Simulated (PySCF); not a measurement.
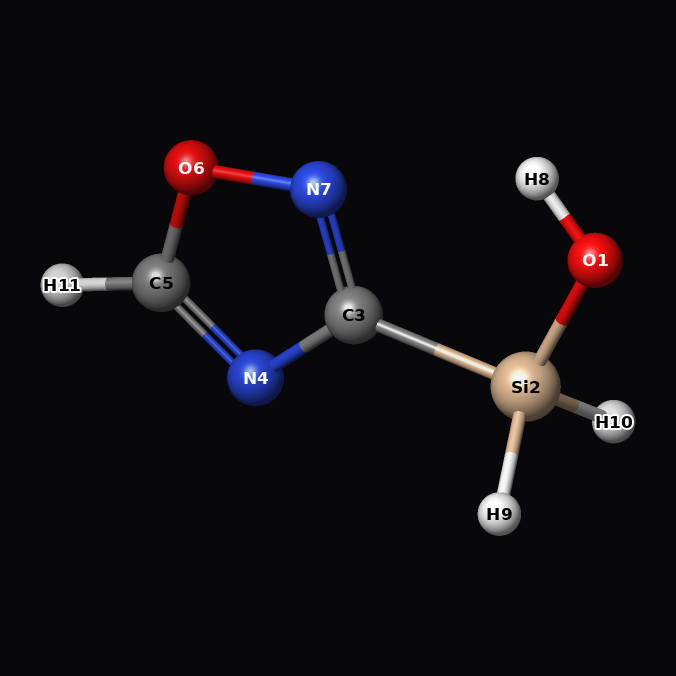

Computed geometry: PBE0-D3(BJ)/def2-SVP optimisation. No frequency run is at hand to confirm it as a minimum. Method: delta-SCF UKS PBE, pcX-2 on the ionised atom, pcseg-1 elsewhere, spin-free X2C (PySCF 2.14.0).

Give the core-electron binding energies (to vacuum; p and d levels without spin–orbit splitting) of O1 1s, Si2 1s, Si2 2p, C3 1s, N4 1s, C5 1s, O6 1s, N7 1s.

| atom | level | binding energy (eV) |
| --- | --- | --- |
| O1 | 1s | 537.7 |
| Si2 | 1s | 1844.4 |
| Si2 | 2p | 107.3 |
| C3 | 1s | 291.4 |
| N4 | 1s | 405.0 |
| C5 | 1s | 292.9 |
| O6 | 1s | 540.3 |
| N7 | 1s | 405.8 |

Timing: the PySCF run behind this (11 atoms in its input) took 36 s (wall time) on one thread of Arm Neoverse V1, with a peak memory of 0.59 GiB. The host was shared with other jobs.
